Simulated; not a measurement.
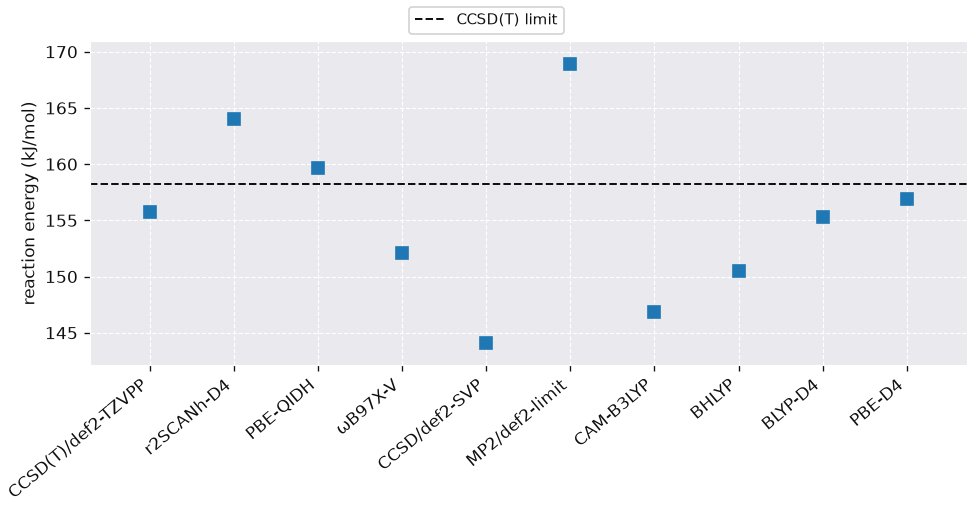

Electronic reaction energy of C₂H₄AlBrO ([Br][Al]1[CH2]O[CH2]1) + H₂ ([H][H]) → C₂H₅AlO ([CH2]1O[CH2][AlH]1) + HBr (Br) (SMILES in brackets) at several levels (functionals in def2-TZVPP unless a basis is named), isolated molecules at PBE0-D4 triple-zeta geometries, minima by their frequencies, no zero-point or thermal terms. The line is frozen-core CCSD(T) at the basis limit (MP2 extrapolated from triple and quadruple zeta, plus CCSD(T) less MP2 in a smaller set). PBE-QIDH holds a correlation term that converges slowly with the basis, so part of the distance to the limit is basis error. No dispersion term is added to PBE-QIDH, CAM-B3LYP and BHLYP. The distance of CCSD(T)/def2-TZVPP and CCSD/def2-SVP to the limit includes basis error.

**Which level comes closest to the line (CCSD(T) limit), and which misses most?**

Closest PBE-D4 (156.9 kJ/mol), against 158.2 kJ/mol; farthest CCSD/def2-SVP (144.1 kJ/mol).

**What do zero-point energy and temperature add?**

Zero-point change 2.3 kJ/mol; at 298.15 K and 1 bar the CCSD(T) limit plus thermal terms gives an enthalpy of reaction of 157.2 and a free energy of 153.0 kJ/mol (harmonic PBE0-D4 modes, ideal gas).

Caveats: no scalar relativity up to krypton; outer-core shells are correlated without core-valence functions, which makes the correlated values less sure.
